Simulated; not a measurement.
## LiH$_{20}$ClO$_{10}$: molecular dynamics (part 1 of 5)

- system: LiH$_{20}$ClO$_{10}$ (disordered cell, 32 atoms in the cell)
- method: DFT LDA, scalar-relativistic, plane waves, PAW, no spin polarisation

It belongs to a series of runs on one base structure; here: dynamics from the last frame of the run before.

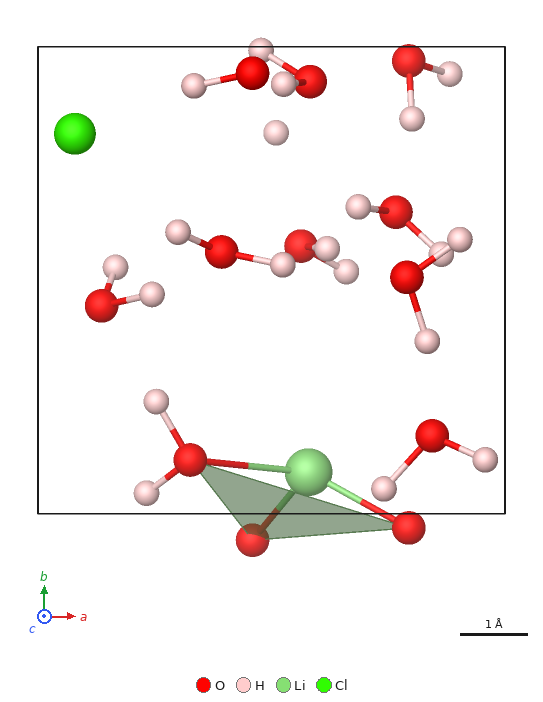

*The input geometry (polyhedral view of the cell of the calculation, along the c axis; polyhedra are completed across the faces of the cell).*

Input:
```yaml
crystal:
  lattice:
    - [7.006796, 0.0, 0.0]
    - [0.0, 7.006796, 0.0]
    - [0.0, 0.0, 7.006796]
  atoms:
    - { symbol: O, position: [0.45942376, -0.05670094, -0.01789847] }
    - { symbol: H, position: [0.50988233, -0.18431684, 0.02116881] }
    - { symbol: H, position: [0.33405536, -0.08379822, -0.06370646] }
    - { symbol: O, position: [0.79009559, 0.50615494, 0.8011003] }
    - { symbol: H, position: [0.90348506, 0.58692257, 0.81916075] }
    - { symbol: H, position: [0.83366065, 0.36930309, 0.77530297] }
    - { symbol: O, position: [0.56327821, 0.57311198, 0.13073308] }
    - { symbol: H, position: [0.66040471, 0.51842916, 0.05358551] }
    - { symbol: H, position: [0.61935672, 0.56735743, 0.26208995] }
    - { symbol: O, position: [0.76654166, 0.64565568, 0.42634146] }
    - { symbol: H, position: [0.86382872, 0.55573567, 0.46429246] }
    - { symbol: H, position: [0.68596006, 0.65705443, 0.54463211] }
    - { symbol: O, position: [0.13619702, 0.44509961, 0.44313518] }
    - { symbol: H, position: [0.24415396, 0.46951988, 0.54565822] }
    - { symbol: H, position: [0.16599697, 0.52753076, 0.34433955] }
    - { symbol: O, position: [0.32607283, 0.11506646, 0.36764016] }
    - { symbol: H, position: [0.25344509, 0.24012525, 0.39028516] }
    - { symbol: H, position: [0.23241914, 0.04399448, 0.2903822] }
    - { symbol: O, position: [0.84423861, 0.16680015, 0.68620294] }
    - { symbol: H, position: [0.95777123, 0.11538929, 0.74900545] }
    - { symbol: H, position: [0.74092252, 0.05318648, 0.65940208] }
    - { symbol: O, position: [0.58283648, 0.92517024, 0.61124425] }
    - { symbol: H, position: [0.52601933, 0.91993206, 0.74213462] }
    - { symbol: H, position: [0.47768304, 0.99183609, 0.53830995] }
    - { symbol: O, position: [0.79404973, 0.96956174, 0.24320792] }
    - { symbol: H, position: [0.88179926, 0.94149979, 0.12765213] }
    - { symbol: H, position: [0.80093333, 0.84549073, 0.31499948] }
    - { symbol: O, position: [0.39330469, 0.56054499, 0.69596007] }
    - { symbol: H, position: [0.299914, 0.60293892, 0.78823686] }
    - { symbol: H, position: [0.52424831, 0.53301701, 0.74695371] }
    - { symbol: Li, position: [0.57946629, 0.08900587, 0.18166344] }
    - { symbol: Cl, position: [0.0790702, 0.81364272, 0.92605134] }
basis:
  ecutwfc: 420.0
kpoints:
  mp_grid: { grid: [1, 1, 1] }
hamiltonian:
  xc: lda
scf:
  occupations: { method: fermi_dirac, width: 0.05 }
  lower_state_search: "off"
md:
  timestep: 0.5
  n_steps: 400
  ensemble: nve
  temperature: 400.0
  initial_velocities: maxwell_boltzmann
  seed: 293297
  masses: [{ species: H, mass: 2.014 }]
```

Launch command:
```bash
dft run input.yaml --threads 1 --pin off --max-ram 3072MiB --backend cpu --events-out ev --progress --plain --runs-dir out
```

The program's output:
```
Warning: md: disabling space-group detection — thermal motion breaks the input geometry's symmetry, so no spatial operation reduces the k-mesh or symmetrises the density; time reversal is kept, so that k and −k are solved as one point where they differ and the mesh holds both, and exact exchange and, on two spinor components, a DFT+U term hold to it where the run has them: on two components no moment then forms, and a state that bears one, which a typed moment (crystal.atoms[].spin; refused beside efield: under a hybrid functional) reaches, can lie lower, under hf by electronvolts; crystal.symmetry.detect: false (a key that needs symmetry detection or time reversal refuses this as the deck is read) with time_reversal: false beside it drops time reversal too
Engine: dft, aarch64-unknown-linux-gnu
Pseudopotentials: kind: paw
Pseudopotential: O, paw, valence charge 6, recommended cutoff 420 eV (normal), O.paw
Pseudopotential: H, paw, valence charge 1, recommended cutoff 420 eV (normal), H.paw
Pseudopotential: Li, paw, valence charge 3, recommended cutoff 420 eV (normal), Li.paw
Pseudopotential: Cl, paw, valence charge 7, recommended cutoff 420 eV (normal), Cl.paw
Functional definition: SPW92
  exchange = slater_x
  correlation = pw_c
Crystal: 32 atoms, lattice volume = 344.000 Å³
Basis set: ecut = 420 eV, 6763 PW (Γ)
Bands: 77, of which v1, the nominal top of the filled ones, is band 45 counted from 1 (44 counted from 0)
Symmetry: 1 space group operations
k-points: 1
Non-local potential: O, projectors of the file, l = 0: 2, l = 1: 2, l = 2: 1
Non-local potential: H, projectors of the file, l = 0: 2, l = 1: 1
Non-local potential: Li, projectors of the file, l = 0: 3, l = 1: 2, l = 2: 1
Non-local potential: Cl, projectors of the file, l = 0: 2, l = 1: 2, l = 2: 2
PAW form: soft (Blöchl's): semilocal exchange-correlation on the pseudo side does not see the compensation charge
PAW frozen core: O, regenerated for the run's functional, and the local potential with it (the file was generated under x = pbe(κ = 0.804, μ = 0.2195149727645171), c = pbe(β = 0.06672455060314922))
PAW frozen core: Cl, regenerated for the run's functional, and the local potential with it (the file was generated under x = pbe(κ = 0.804, μ = 0.2195149727645171), c = pbe(β = 0.06672455060314922))
PAW one-centre angular grid: O, 110 points (default); XC on 64 Gauss nodes
PAW one-centre angular grid: H, 110 points (default); XC on 64 Gauss nodes
PAW one-centre angular grid: Li, 110 points (default); XC on 64 Gauss nodes
PAW one-centre angular grid: Cl, 110 points (default); XC on 64 Gauss nodes
Initial density: superposition of atomic densities (neutral atoms: chi_scale 0, normalization atom), corrected by the library's trained network
Initial wavefunctions: pseudopotential atomic-orbital guess
Functional: x = slater, c = lda
SCF iter   1: F=—  HF=-7117.645077 eV  |F-HF|=—  |Δ(HF+E_count)|=         —  Δρ=7.23e-3  dr2=1.30e-1  ethr=1.77e-3  ⟨swp⟩=6.0  Hψ=352  notcnv=0  defer=10
preconditioner: auto → Resta (q_TF=auto, 2.182 Å⁻¹)  ε∞=2.2  [insulator: Δε(μ)=4.030 eV  Ē_g=16.892 eV  σ=0.050 eV  W_gap=1.00  n_scr=56 (ndim 8)  ℏωp=18.8 eV  f_vac=0.283  D(μ)=0.00/eV (n_scr^D=0)  ε∞_Penn≈2.2]
SCF iter   2: F=—  HF=-7117.605027 eV  |F-HF|=—  |Δ(HF+E_count)|=   4.00e-2  Δρ=3.61e-3  dr2=2.66e-2  ethr=1.44e-4  ⟨swp⟩=3.0  Hψ=142  notcnv=0  defer=24
SCF iter   3: F=—  HF=-7117.597760 eV  |F-HF|=—  |Δ(HF+E_count)|=   7.27e-3  Δρ=1.56e-3  dr2=7.84e-3  ethr=2.95e-5  ⟨swp⟩=2.0  Hψ=98  notcnv=0  defer=24
SCF iter   4: F=—  HF=-7117.595792 eV  |F-HF|=—  |Δ(HF+E_count)|=   1.97e-3  Δρ=2.65e-4  dr2=2.65e-4  ethr=8.71e-6  ⟨swp⟩=2.0  Hψ=89  notcnv=0  defer=24
SCF iter   5: F=—  HF=-7117.595892 eV  |F-HF|=—  |Δ(HF+E_count)|=   1.00e-4  Δρ=1.35e-4  dr2=5.43e-5  ethr=2.94e-7  ⟨swp⟩=2.0  Hψ=94  notcnv=0  defer=24
SCF iter   6: F=—  HF=-7117.595903 eV  |F-HF|=—  |Δ(HF+E_count)|=   1.12e-5  Δρ=5.32e-5  dr2=8.67e-6  ethr=6.03e-8  ⟨swp⟩=2.0  Hψ=94  notcnv=0  defer=24
SCF iter   7: F=—  HF=-7117.595915 eV  |F-HF|=—  |Δ(HF+E_count)|=   1.19e-5  Δρ=1.25e-5  dr2=6.44e-7  ethr=9.63e-9  ⟨swp⟩=2.0  Hψ=93  notcnv=0  defer=24
SCF iter   8: F=—  HF=-7117.595916 eV  |F-HF|=—  |Δ(HF+E_count)|=   8.70e-7  Δρ=7.58e-6  dr2=1.66e-7  ethr=7.15e-10  ⟨swp⟩=2.0  Hψ=95  notcnv=0  defer=24
SCF iter   9: F=-7117.595916 eV  HF=-7117.595916 eV  |F-HF|=1.70e-8  |Δ(HF+E_count)|=   3.74e-8  Δρ=2.42e-6  dr2=2.12e-8  ethr=3.56e-11  ⟨swp⟩=3.0  Hψ=266  notcnv=0
SCF 1 converged in 9 iterations: F = -7117.595916 eV  dr2 = 2.12e-8
  greatest PAW one-centre occupation: 1.000 electrons in one spin orbital (limit 2), on the Li atom at site 30 (counted from 0), in its partial waves of l = 0
md step     0: t =     0.00 fs  T =   400.0 K  F+E_penalty+E_count = -7117.59591609 eV  E_kin = 1.602824 eV  conserved = -7115.99309211 eV  (9 SCF iters)
Initial density: handed on by an earlier stage of this run
Initial wavefunctions: those handed on with the density
iter 1 solved again at ethr=6.52e-6 eV; its pass at ethr=3.10e-3 eV (dr2=5.87e-3 eV) is discarded
SCF iter   1: F=—  HF=-7117.611960 eV  |F-HF|=—  |Δ(HF+E_count)|=         —  Δρ=1.92e-3  dr2=5.65e-3  ethr=6.52e-6  ⟨swp⟩=5.0  Hψ=370  notcnv=0
preconditioner: auto → Resta (q_TF=auto, 2.182 Å⁻¹)  ε∞=2.2  [insulator: Δε(μ)=4.198 eV  Ē_g=16.949 eV  σ=0.050 eV  W_gap=1.00  n_scr=56 (ndim 8)  ℏωp=18.8 eV  f_vac=0.275  D(μ)=0.00/eV (n_scr^D=0)  ε∞_Penn≈2.2]
SCF iter   2: F=—  HF=-7117.610883 eV  |F-HF|=—  |Δ(HF+E_count)|=   1.08e-3  Δρ=8.61e-4  dr2=9.89e-4  ethr=6.28e-6  ⟨swp⟩=2.0  Hψ=115  notcnv=0
SCF iter   3: F=—  HF=-7117.610757 eV  |F-HF|=—  |Δ(HF+E_count)|=   1.26e-4  Δρ=3.90e-4  dr2=2.15e-4  ethr=1.10e-6  ⟨swp⟩=2.0  Hψ=99  notcnv=0
SCF iter   4: F=—  HF=-7117.610744 eV  |F-HF|=—  |Δ(HF+E_count)|=   1.33e-5  Δρ=4.20e-5  dr2=7.31e-6  ethr=2.39e-7  ⟨swp⟩=2.0  Hψ=100  notcnv=0
SCF iter   5: F=—  HF=-7117.610748 eV  |F-HF|=—  |Δ(HF+E_count)|=   3.84e-6  Δρ=3.27e-5  dr2=2.83e-6  ethr=8.12e-9  ⟨swp⟩=2.0  Hψ=119  notcnv=0
SCF iter   6: F=—  HF=-7117.610747 eV  |F-HF|=—  |Δ(HF+E_count)|=   4.61e-7  Δρ=8.28e-6  dr2=1.93e-7  ethr=3.14e-9  ⟨swp⟩=2.0  Hψ=114  notcnv=0
SCF iter   7: F=-7117.610747 eV  HF=-7117.610747 eV  |F-HF|=5.21e-9  |Δ(HF+E_count)|=   6.76e-8  Δρ=1.82e-6  dr2=1.37e-8  ethr=3.56e-11  ⟨swp⟩=5.0  Hψ=221  notcnv=0
SCF 2 converged in 7 iterations: F = -7117.610747 eV  dr2 = 1.37e-8
md step     1: t =     0.50 fs  T =   403.6 K  F+E_penalty+E_count = -7117.61074726 eV  E_kin = 1.617165 eV  conserved = -7115.99358216 eV  (7 SCF iters)
[... from here on the SCF iterations and repeated set-up lines of each step are left out, up to the last step ...]
md step     2: t =     1.00 fs  T =   408.0 K  F+E_penalty+E_count = -7117.62909100 eV  E_kin = 1.634903 eV  conserved = -7115.99418767 eV  (7 SCF iters)
md step     3: t =     1.50 fs  T =   411.0 K  F+E_penalty+E_count = -7117.64177777 eV  E_kin = 1.647084 eV  conserved = -7115.99469342 eV  (7 SCF iters)
md step     4: t =     2.00 fs  T =   410.8 K  F+E_penalty+E_count = -7117.64109127 eV  E_kin = 1.646172 eV  conserved = -7115.99491972 eV  (7 SCF iters)
md step     5: t =     2.50 fs  T =   406.5 K  F+E_penalty+E_count = -7117.62351404 eV  E_kin = 1.628711 eV  conserved = -7115.99480328 eV  (4 SCF iters)
md step     6: t =     3.00 fs  T =   398.4 K  F+E_penalty+E_count = -7117.59076089 eV  E_kin = 1.596353 eV  conserved = -7115.99440802 eV  (4 SCF iters)
md step     7: t =     3.50 fs  T =   388.1 K  F+E_penalty+E_count = -7117.54887294 eV  E_kin = 1.554994 eV  conserved = -7115.99387904 eV  (3 SCF iters)
md step     8: t =     4.00 fs  T =   377.5 K  F+E_penalty+E_count = -7117.50604027 eV  E_kin = 1.512663 eV  conserved = -7115.99337712 eV  (3 SCF iters)
md step     9: t =     4.50 fs  T =   368.6 K  F+E_penalty+E_count = -7117.47015769 eV  E_kin = 1.477138 eV  conserved = -7115.99301965 eV  (4 SCF iters)
md step    10: t =     5.00 fs  T =   362.9 K  F+E_penalty+E_count = -7117.44697040 eV  E_kin = 1.454118 eV  conserved = -7115.99285247 eV  (7 SCF iters)
md step    11: t =     5.50 fs  T =   361.0 K  F+E_penalty+E_count = -7117.43929302 eV  E_kin = 1.446442 eV  conserved = -7115.99285066 eV  (4 SCF iters)
md step    12: t =     6.00 fs  T =   362.9 K  F+E_penalty+E_count = -7117.44728927 eV  E_kin = 1.454337 eV  conserved = -7115.99295194 eV  (4 SCF iters)
md step    13: t =     6.50 fs  T =   368.4 K  F+E_penalty+E_count = -7117.46931417 eV  E_kin = 1.476206 eV  conserved = -7115.99310842 eV  (3 SCF iters)
md step    14: t =     7.00 fs  T =   376.7 K  F+E_penalty+E_count = -7117.50260005 eV  E_kin = 1.509284 eV  conserved = -7115.99331644 eV  (3 SCF iters)
md step    15: t =     7.50 fs  T =   386.8 K  F+E_penalty+E_count = -7117.54336786 eV  E_kin = 1.549765 eV  conserved = -7115.99360264 eV  (3 SCF iters)
md step    16: t =     8.00 fs  T =   397.5 K  F+E_penalty+E_count = -7117.58657847 eV  E_kin = 1.592606 eV  conserved = -7115.99397228 eV  (4 SCF iters)
md step    17: t =     8.50 fs  T =   407.2 K  F+E_penalty+E_count = -7117.62597494 eV  E_kin = 1.631601 eV  conserved = -7115.99437344 eV  (4 SCF iters)
md step    18: t =     9.00 fs  T =   414.3 K  F+E_penalty+E_count = -7117.65492941 eV  E_kin = 1.660224 eV  conserved = -7115.99470519 eV  (4 SCF iters)
md step    19: t =     9.50 fs  T =   417.6 K  F+E_penalty+E_count = -7117.66802475 eV  E_kin = 1.673171 eV  conserved = -7115.99485419 eV  (3 SCF iters)
md step    20: t =    10.00 fs  T =   416.3 K  F+E_penalty+E_count = -7117.66277944 eV  E_kin = 1.668034 eV  conserved = -7115.99474532 eV  (8 SCF iters)
md step    21: t =    10.50 fs  T =   410.9 K  F+E_penalty+E_count = -7117.64077953 eV  E_kin = 1.646405 eV  conserved = -7115.99437479 eV  (4 SCF iters)
md step    22: t =    11.00 fs  T =   402.8 K  F+E_penalty+E_count = -7117.60771041 eV  E_kin = 1.613892 eV  conserved = -7115.99381851 eV  (3 SCF iters)
md step    23: t =    11.50 fs  T =   394.0 K  F+E_penalty+E_count = -7117.57215507 eV  E_kin = 1.578937 eV  conserved = -7115.99321848 eV  (4 SCF iters)
md step    24: t =    12.00 fs  T =   387.0 K  F+E_penalty+E_count = -7117.54338661 eV  E_kin = 1.550642 eV  conserved = -7115.99274464 eV  (4 SCF iters)
md step    25: t =    12.50 fs  T =   383.4 K  F+E_penalty+E_count = -7117.52872102 eV  E_kin = 1.536180 eV  conserved = -7115.99254149 eV  (3 SCF iters)
md step    26: t =    13.00 fs  T =   384.0 K  F+E_penalty+E_count = -7117.53130186 eV  E_kin = 1.538633 eV  conserved = -7115.99266873 eV  (3 SCF iters)
md step    27: t =    13.50 fs  T =   388.3 K  F+E_penalty+E_count = -7117.54920744 eV  E_kin = 1.556137 eV  conserved = -7115.99307016 eV  (4 SCF iters)
md step    28: t =    14.00 fs  T =   395.0 K  F+E_penalty+E_count = -7117.57629141 eV  E_kin = 1.582690 eV  conserved = -7115.99360098 eV  (4 SCF iters)
md step    29: t =    14.50 fs  T =   401.9 K  F+E_penalty+E_count = -7117.60435277 eV  E_kin = 1.610254 eV  conserved = -7115.99409889 eV  (3 SCF iters)
md step    30: t =    15.00 fs  T =   407.1 K  F+E_penalty+E_count = -7117.62563413 eV  E_kin = 1.631188 eV  conserved = -7115.99444564 eV  (8 SCF iters)
md step    31: t =    15.50 fs  T =   409.3 K  F+E_penalty+E_count = -7117.63470081 eV  E_kin = 1.640109 eV  conserved = -7115.99459165 eV  (4 SCF iters)
md step    32: t =    16.00 fs  T =   408.0 K  F+E_penalty+E_count = -7117.62928684 eV  E_kin = 1.634741 eV  conserved = -7115.99454559 eV  (3 SCF iters)
md step    33: t =    16.50 fs  T =   403.3 K  F+E_penalty+E_count = -7117.61024408 eV  E_kin = 1.615898 eV  conserved = -7115.99434574 eV  (4 SCF iters)
md step    34: t =    17.00 fs  T =   396.0 K  F+E_penalty+E_count = -7117.58097596 eV  E_kin = 1.586938 eV  conserved = -7115.99403827 eV  (3 SCF iters)
md step    35: t =    17.50 fs  T =   387.6 K  F+E_penalty+E_count = -7117.54669288 eV  E_kin = 1.553025 eV  conserved = -7115.99366761 eV  (4 SCF iters)
md step    36: t =    18.00 fs  T =   379.4 K  F+E_penalty+E_count = -7117.51364999 eV  E_kin = 1.520370 eV  conserved = -7115.99328002 eV  (4 SCF iters)
md step    37: t =    18.50 fs  T =   373.2 K  F+E_penalty+E_count = -7117.48833160 eV  E_kin = 1.495396 eV  conserved = -7115.99293556 eV  (4 SCF iters)
md step    38: t =    19.00 fs  T =   370.3 K  F+E_penalty+E_count = -7117.47644806 eV  E_kin = 1.483734 eV  conserved = -7115.99271372 eV  (4 SCF iters)
md step    39: t =    19.50 fs  T =   371.6 K  F+E_penalty+E_count = -7117.48167338 eV  E_kin = 1.488972 eV  conserved = -7115.99270150 eV  (3 SCF iters)
md step    40: t =    20.00 fs  T =   377.2 K  F+E_penalty+E_count = -7117.50432077 eV  E_kin = 1.511362 eV  conserved = -7115.99295907 eV  (8 SCF iters)
md step    41: t =    20.50 fs  T =   386.1 K  F+E_penalty+E_count = -7117.54049497 eV  E_kin = 1.547023 eV  conserved = -7115.99347224 eV  (4 SCF iters)
md step    42: t =    21.00 fs  T =   396.4 K  F+E_penalty+E_count = -7117.58237384 eV  E_kin = 1.588241 eV  conserved = -7115.99413289 eV  (4 SCF iters)
md step    43: t =    21.50 fs  T =   405.6 K  F+E_penalty+E_count = -7117.61988095 eV  E_kin = 1.625111 eV  conserved = -7115.99477020 eV  (4 SCF iters)
md step    44: t =    22.00 fs  T =   411.3 K  F+E_penalty+E_count = -7117.64330202 eV  E_kin = 1.648088 eV  conserved = -7115.99521419 eV  (3 SCF iters)
md step    45: t =    22.50 fs  T =   411.9 K  F+E_penalty+E_count = -7117.64588677 eV  E_kin = 1.650530 eV  conserved = -7115.99535647 eV  (4 SCF iters)
md step    46: t =    23.00 fs  T =   406.9 K  F+E_penalty+E_count = -7117.62552464 eV  E_kin = 1.630345 eV  conserved = -7115.99517984 eV  (4 SCF iters)
md step    47: t =    23.50 fs  T =   396.9 K  F+E_penalty+E_count = -7117.58502688 eV  E_kin = 1.590271 eV  conserved = -7115.99475587 eV  (3 SCF iters)
md step    48: t =    24.00 fs  T =   383.5 K  F+E_penalty+E_count = -7117.53104956 eV  E_kin = 1.536833 eV  conserved = -7115.99421627 eV  (4 SCF iters)
md step    49: t =    24.50 fs  T =   368.9 K  F+E_penalty+E_count = -7117.47204159 eV  E_kin = 1.478324 eV  conserved = -7115.99371723 eV  (4 SCF iters)
md step    50: t =    25.00 fs  T =   355.0 K  F+E_penalty+E_count = -7117.41581631 eV  E_kin = 1.422424 eV  conserved = -7115.99339248 eV  (7 SCF iters)
md step    51: t =    25.50 fs  T =   342.9 K  F+E_penalty+E_count = -7117.36748708 eV  E_kin = 1.374184 eV  conserved = -7115.99330311 eV  (4 SCF iters)
md step    52: t =    26.00 fs  T =   333.2 K  F+E_penalty+E_count = -7117.32849961 eV  E_kin = 1.335085 eV  conserved = -7115.99341438 eV  (4 SCF iters)
md step    53: t =    26.50 fs  T =   325.3 K  F+E_penalty+E_count = -7117.29713498 eV  E_kin = 1.303517 eV  conserved = -7115.99361822 eV  (4 SCF iters)
md step    54: t =    27.00 fs  T =   318.5 K  F+E_penalty+E_count = -7117.27013474 eV  E_kin = 1.276341 eV  conserved = -7115.99379371 eV  (4 SCF iters)
md step    55: t =    27.50 fs  T =   312.1 K  F+E_penalty+E_count = -7117.24455633 eV  E_kin = 1.250692 eV  conserved = -7115.99386386 eV  (3 SCF iters)
md step    56: t =    28.00 fs  T =   305.8 K  F+E_penalty+E_count = -7117.21900886 eV  E_kin = 1.225195 eV  conserved = -7115.99381391 eV  (3 SCF iters)
md step    57: t =    28.50 fs  T =   299.5 K  F+E_penalty+E_count = -7117.19395099 eV  E_kin = 1.200274 eV  conserved = -7115.99367689 eV  (3 SCF iters)
md step    58: t =    29.00 fs  T =   293.9 K  F+E_penalty+E_count = -7117.17121974 eV  E_kin = 1.177707 eV  conserved = -7115.99351270 eV  (3 SCF iters)
md step    59: t =    29.50 fs  T =   289.4 K  F+E_penalty+E_count = -7117.15313625 eV  E_kin = 1.159748 eV  conserved = -7115.99338778 eV  (3 SCF iters)
md step    60: t =    30.00 fs  T =   286.5 K  F+E_penalty+E_count = -7117.14150544 eV  E_kin = 1.148150 eV  conserved = -7115.99335516 eV  (8 SCF iters)
md step    61: t =    30.50 fs  T =   285.3 K  F+E_penalty+E_count = -7117.13680815 eV  E_kin = 1.143374 eV  conserved = -7115.99343402 eV  (4 SCF iters)
md step    62: t =    31.00 fs  T =   285.6 K  F+E_penalty+E_count = -7117.13791354 eV  E_kin = 1.144321 eV  conserved = -7115.99359237 eV  (4 SCF iters)
md step    63: t =    31.50 fs  T =   286.7 K  F+E_penalty+E_count = -7117.14256485 eV  E_kin = 1.148814 eV  conserved = -7115.99375102 eV  (4 SCF iters)
md step    64: t =    32.00 fs  T =   288.2 K  F+E_penalty+E_count = -7117.14854988 eV  E_kin = 1.154729 eV  conserved = -7115.99382074 eV  (3 SCF iters)
md step    65: t =    32.50 fs  T =   289.8 K  F+E_penalty+E_count = -7117.15500247 eV  E_kin = 1.161246 eV  conserved = -7115.99375667 eV  (4 SCF iters)
md step    66: t =    33.00 fs  T =   291.8 K  F+E_penalty+E_count = -7117.16302301 eV  E_kin = 1.169424 eV  conserved = -7115.99359876 eV  (4 SCF iters)
md step    67: t =    33.50 fs  T =   294.9 K  F+E_penalty+E_count = -7117.17505811 eV  E_kin = 1.181595 eV  conserved = -7115.99346343 eV  (3 SCF iters)
md step    68: t =    34.00 fs  T =   299.4 K  F+E_penalty+E_count = -7117.19320170 eV  E_kin = 1.199724 eV  conserved = -7115.99347738 eV  (3 SCF iters)
md step    69: t =    34.50 fs  T =   305.4 K  F+E_penalty+E_count = -7117.21737873 eV  E_kin = 1.223691 eV  conserved = -7115.99368763 eV  (4 SCF iters)
md step    70: t =    35.00 fs  T =   312.1 K  F+E_penalty+E_count = -7117.24466325 eV  E_kin = 1.250646 eV  conserved = -7115.99401757 eV  (8 SCF iters)
md step    71: t =    35.50 fs  T =   318.5 K  F+E_penalty+E_count = -7117.27042161 eV  E_kin = 1.276124 eV  conserved = -7115.99429794 eV  (4 SCF iters)
md step    72: t =    36.00 fs  T =   323.5 K  F+E_penalty+E_count = -7117.29079906 eV  E_kin = 1.296435 eV  conserved = -7115.99436378 eV  (4 SCF iters)
automatic band count: iteration 1 solves 52 bands in place of 77: the levels show a gap, and the empty bands left out lie too high to hold charge; the band table lists the bands solved (type scf.n_extra_bands for more)
preconditioner: auto → Resta (q_TF=auto, 2.182 Å⁻¹)  ε∞=2.9  [insulator: Δε(μ)=4.107 eV  Ē_g=13.795 eV  σ=0.050 eV  W_gap=1.00  n_scr=56 (ndim 8)  ℏωp=18.8 eV  f_vac=0.257  D(μ)=0.00/eV (n_scr^D=0)  ε∞_Penn≈2.9]
md step    73: t =    36.50 fs  T =   327.1 K  F+E_penalty+E_count = -7117.30506483 eV  E_kin = 1.310896 eV  conserved = -7115.99416931 eV  (3 SCF iters)
```

The LDA dynamics run behind this (32 atoms in its input) took 6.3 min on one thread of Arm Neoverse V2. The host was shared with other jobs. The program was a development build.
